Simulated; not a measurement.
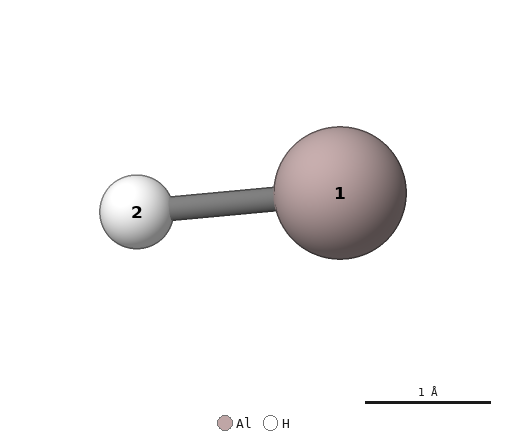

The geometry was computed by an optimisation with PBE0-D4/def2-TZVP.

Give the bond lengths.

```tsv
bond	length (Å)
Al1–H2	1.665
```

Run time: the PBE0-D4/def2-TZVP relaxation behind this (2 atoms in its input) needed 0.25 s of wall time on 2 threads of Arm Neoverse V2. The host was shared with other jobs. The program was a development build.
